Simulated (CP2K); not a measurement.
# PBE0/TZV2P-MOLOPT-PBE0-GTH (core potential) run of KF (SMILES [F][K])

Aim: the energy change on altering one bond length of KF at PBE0/TZV2P-MOLOPT-PBE0-GTH (core potential), from 2 runs. 

Program for the calculation: CP2K 2026.2.

3 further runs of the same task are left out: 2 that didn't finish, 1 set aside as unsound or not needed.

### 1 The structure to begin with

The species is KF (2 atoms), meant as a singlet with charge 0. As SMILES, `[F][K]`. Geometry: relaxed at PBE0-D4/def2-TZVP.

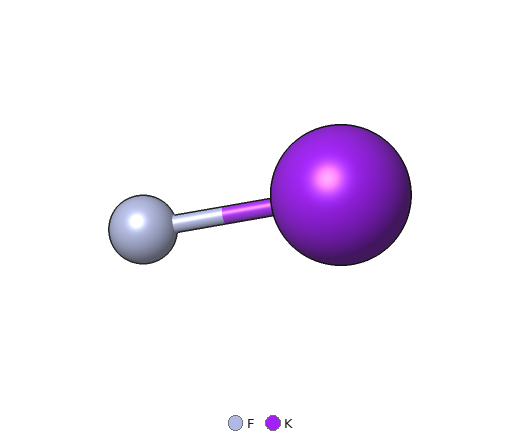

Viewed from a chosen angle; fluorine light blue, potassium purple.

### 2 A single-point energy at PBE0/TZV2P-MOLOPT-PBE0-GTH (core potential)

run.inp

```
&GLOBAL
    PROJECT run
    RUN_TYPE ENERGY
    PRINT_LEVEL MEDIUM
&END GLOBAL

&FORCE_EVAL
    METHOD QUICKSTEP
    &DFT
        BASIS_SET_FILE_NAME BASIS_MOLOPT_UZH
        BASIS_SET_FILE_NAME BASIS_ADMM_UZH
        POTENTIAL_FILE_NAME POTENTIAL_UZH
        CHARGE 0
        MULTIPLICITY 1
        ! Quickstep
        &QS
            METHOD GPW
            EPS_DEFAULT 1.0E-10
        &END QS
        &MGRID
            CUTOFF 400
            REL_CUTOFF 50
            NGRIDS 4
        &END MGRID
        ! cluster boundary conditions
        &POISSON
            PERIODIC NONE
            POISSON_SOLVER MULTIPOLE
        &END POISSON
        ! SCF settings
        &SCF
            SCF_GUESS ATOMIC
            EPS_SCF 1.0E-06
            MAX_SCF 100
            ADDED_MOS 5
            &DIAGONALIZATION
                ALGORITHM STANDARD
            &END DIAGONALIZATION
            &MIXING
                METHOD DIRECT_P_MIXING
                ALPHA 0.4
            &END MIXING
        &END SCF
        ! exchange and correlation
        &XC
            &XC_FUNCTIONAL
                &PBE
                    SCALE_X 0.75
                    SCALE_C 1.0
                &END PBE
            &END XC_FUNCTIONAL
            ! exact exchange
            &HF
                FRACTION 0.25
                &SCREENING
                    EPS_SCHWARZ 1.0E-09
                    SCREEN_ON_INITIAL_P F
                &END SCREENING
                &INTERACTION_POTENTIAL
                    POTENTIAL_TYPE COULOMB
                &END INTERACTION_POTENTIAL
                &MEMORY
                    MAX_MEMORY 1050
                &END MEMORY
            &END HF
        &END XC
        &AUXILIARY_DENSITY_MATRIX_METHOD
            ADMM_TYPE ADMMS
            EXCH_CORRECTION_FUNC PBEX
        &END AUXILIARY_DENSITY_MATRIX_METHOD
        ! extra output
        &PRINT
            &MOMENTS
                PERIODIC F
                REFERENCE COM
                MAX_MOMENT 1
            &END MOMENTS
            &MO ON
                ENERGIES T
                OCCUPATION_NUMBERS T
                NDIGITS 6
                &EACH
                    QS_SCF 0
                &END EACH
                ADD_LAST NUMERIC
            &END MO
            &HIRSHFELD OFF
            &END HIRSHFELD
        &END PRINT
    &END DFT
    ! atoms, cell and kinds
    &SUBSYS
        ! vacuum box
        &CELL
            ABC [angstrom] 11.3 10.1 10.3
            PERIODIC NONE
        &END CELL
        &COORD
            SCALED T
            F    0.58242035   0.46709901   0.54547087
            K    0.41757965   0.53290099   0.45452913
        &END COORD
        &KIND F
            BASIS_SET ORB TZV2P-MOLOPT-PBE0-GTH-q7
            BASIS_SET AUX_FIT admm-tzp-q7
            POTENTIAL GTH-PBE0-q7
        &END KIND
        &KIND K
            BASIS_SET ORB TZV2P-MOLOPT-PBE0-GTH-q9
            BASIS_SET AUX_FIT admm-tzp-q9
            POTENTIAL GTH-PBE0-q9
        &END KIND
    &END SUBSYS
&END FORCE_EVAL
```

Command:

```bash
$ OMP_NUM_THREADS=1 cp2k.psmp -i run.inp -o run.out
```

The log of the run, shortened:

```text
CP2K| version string:                                       CP2K version 2026.2
[...]
 GLOBAL| Method name                                                        CP2K
[...]
 GLOBAL| Run type                                                         ENERGY
[...]
 DFT| Spin restricted Kohn-Sham (RKS) calculation                            RKS
 DFT| Multiplicity                                                             1
[...]
 DFT| Charge                                                                   0
[...]
 FUNCTIONAL| PBE:
 QS| Method:                                                                 GPW
[...]
 QS| Density cutoff [a.u.]:                                                200.0
[...]
 QS| Relative density cutoff [a.u.]:                                        25.0
[...]
                             - Atoms:                                          2
[...]
                             - Spherical basis functions:                     52
[...]
 Number of electrons:                                                         16
[...]
     1 P_Mix/Diag. 0.40E+00    3.3     1.23531737       -49.6597239360 -4.97E+01
[...]
    16 DIIS/Diag.  0.76E-06    3.0     0.00000026       -51.7291539835 -1.50E-12
  *** SCF run converged in    16 steps ***
[...]
  Overlap energy of the core charge distribution:               0.00000000000000
  Self energy of the core charge distribution:               -123.81512759874877
  Core Hamiltonian energy:                                     31.79137632693999
  Hartree energy:                                              49.16251002526952
  Exchange-correlation energy:                                 -6.74364670973349
  Hartree-Fock Exchange energy:                                -2.12426602719514
  Total energy:                                               -51.72915398346790
[...]
                     Mulliken Population Analysis
 #  Atom  Element  Kind  Atomic population                           Net charge
       1     F        1          7.920139                             -0.920139
       2     K        2          8.079861                              0.920139
 # Total charge                             16.000000                 -0.000000
[...]
  Dipole moment [Debye]
    X= -0.7561049E+01 Y=  0.2705766E+01 Z= -0.3811083E+01  Total=      8.8890374
 ENERGY| Total FORCE_EVAL ( QS ) energy [hartree]            -51.729153983467896
[...]
```

It took 48 s on 1 thread of Arm Neoverse V1, shared host; peak memory 0.99 GiB.

### 3 The distorted shape

molecule.xyz

```xyz
2

F      2.436278    -0.894086     1.219769
K     -0.916600     0.302200    -0.466300
```

gas.inp

```
&GLOBAL
  PROJECT_NAME gas
  RUN_TYPE ENERGY
  PRINT_LEVEL MEDIUM
&END GLOBAL

&FORCE_EVAL
  METHOD QS
  &DFT
    BASIS_SET_FILE_NAME BASIS_MOLOPT_UZH
    BASIS_SET_FILE_NAME BASIS_ADMM_UZH
    POTENTIAL_FILE_NAME POTENTIAL_UZH
    &QS
      METHOD GPW
      EPS_DEFAULT 1.0E-10
    &END QS
    ! plane-wave cutoff in Ry
    &MGRID
      CUTOFF 400
      REL_CUTOFF 50
      NGRIDS 4
    &END MGRID
    ! isolated system
    &POISSON
      PERIODIC NONE
      POISSON_SOLVER MULTIPOLE
    &END POISSON
    &SCF
      SCF_GUESS ATOMIC
      EPS_SCF 1.0E-06
      MAX_SCF 40
      &OT
        MINIMIZER DIIS
        PRECONDITIONER FULL_SINGLE_INVERSE
      &END OT
      &OUTER_SCF
        EPS_SCF 1.0E-06
        MAX_SCF 5
      &END OUTER_SCF
    &END SCF
    &XC
      &XC_FUNCTIONAL
        &PBE
          SCALE_X 0.75
          SCALE_C 1.0
        &END PBE
      &END XC_FUNCTIONAL
      ! exact exchange
      &HF
        FRACTION 0.25
        &SCREENING
          EPS_SCHWARZ 1.0E-09
        &END SCREENING
        &MEMORY
          MAX_MEMORY 1050
        &END MEMORY
      &END HF
    &END XC
    &AUXILIARY_DENSITY_MATRIX_METHOD
      ADMM_TYPE ADMMS
      EXCH_CORRECTION_FUNC PBEX
    &END AUXILIARY_DENSITY_MATRIX_METHOD
    &PRINT
      &MOMENTS
        PERIODIC F
        REFERENCE COM
        MAX_MOMENT 1
      &END MOMENTS
      &MO_CUBES
        NLUMO 5
        NHOMO -1
        WRITE_CUBE F
      &END MO_CUBES
      &HIRSHFELD OFF
      &END HIRSHFELD
    &END PRINT
  &END DFT
  ! atoms, cell and kinds
  &SUBSYS
    &CELL
      ABC 12.8 10.6 11.1
      PERIODIC NONE
    &END CELL
    &TOPOLOGY
      COORD_FILE_NAME molecule.xyz
      COORD_FILE_FORMAT XYZ
      &CENTER_COORDINATES
      &END CENTER_COORDINATES
    &END TOPOLOGY
    &KIND F
      BASIS_SET ORB TZV2P-MOLOPT-PBE0-GTH-q7
      BASIS_SET AUX_FIT admm-tzp-q7
      POTENTIAL GTH-PBE0-q7
    &END KIND
    &KIND K
      BASIS_SET ORB TZV2P-MOLOPT-PBE0-GTH-q9
      BASIS_SET AUX_FIT admm-tzp-q9
      POTENTIAL GTH-PBE0-q9
    &END KIND
  &END SUBSYS
&END FORCE_EVAL
```

Command:

```bash
$ OMP_NUM_THREADS=1 cp2k.psmp -i gas.inp -o gas.out
```

The log of the run, shortened:

```text
CP2K| version string:                                       CP2K version 2026.2
[...]
 GLOBAL| Method name                                                        CP2K
[...]
 GLOBAL| Run type                                                         ENERGY
[...]
 DFT| Spin restricted Kohn-Sham (RKS) calculation                            RKS
 DFT| Multiplicity                                                             1
[...]
 DFT| Charge                                                                   0
[...]
 FUNCTIONAL| PBE:
 QS| Method:                                                                 GPW
[...]
 QS| Density cutoff [a.u.]:                                                200.0
[...]
 QS| Relative density cutoff [a.u.]:                                        25.0
[...]
                             - Atoms:                                          2
[...]
                             - Spherical basis functions:                     52
[...]
 Number of electrons:                                                         16
[...]
     1 OT DIIS     0.80E-01    4.3     0.28888328       -50.3163086527 -5.03E+01
[...]
    38 OT DIIS     0.80E-01    3.9     0.00000079       -51.6135404239 -2.40E-10
  *** SCF run converged in    38 steps ***
[...]
  Overlap energy of the core charge distribution:               0.00000000000000
  Self energy of the core charge distribution:               -123.81512759874877
  Core Hamiltonian energy:                                     31.70244846122489
  Hartree energy:                                              49.31001983578702
  Exchange-correlation energy:                                 -6.69458997820409
  Hartree-Fock Exchange energy:                                -2.11629114390993
  Total energy:                                               -51.61354042385089
[...]
                     Mulliken Population Analysis
 #  Atom  Element  Kind  Atomic population                           Net charge
       1     F        1          7.857424                             -0.857424
       2     K        2          8.142576                              0.857424
 # Total charge                             16.000000                 -0.000000
[...]
  Dipole moment [Debye]
    X= -0.1443372E+02 Y=  0.5174845E+01 Z= -0.7282664E+01  Total=     16.9749404
[...]
 HOMO - LUMO gap [eV] :    1.830334
 ENERGY| Total FORCE_EVAL ( QS ) energy [hartree]            -51.613540423850885
[...]
```

Run time: 2.5 min. Hardware: 1 thread of Arm Neoverse V1, shared host; peak memory 1.2 GiB.

### 4 Results

At PBE0/TZV2P-MOLOPT-PBE0-GTH (core potential):

```
                                                         quantity         value
                                        first shape: total energy  -51.72915 Eh
                                       first shape: dipole moment        8.89 D
                                         first shape: HOMO energy      -6.44 eV
                                         first shape: LUMO energy      -1.05 eV
                                       first shape: HOMO–LUMO gap       5.39 eV
                                    distorted shape: total energy  -51.61354 Eh
                                   distorted shape: dipole moment       16.97 D
                                     distorted shape: HOMO energy      -4.01 eV
                                     distorted shape: LUMO energy      -2.18 eV
                                   distorted shape: HOMO–LUMO gap       1.83 eV
energy change with the F1–K2 bond stretched from 2.188 to 3.939 Å      3.146 eV
```

**Reading.** With the F1–K2 bond stretched from 2.188 to 3.939 Å the energy rises by 3.15 eV (73 kcal/mol).
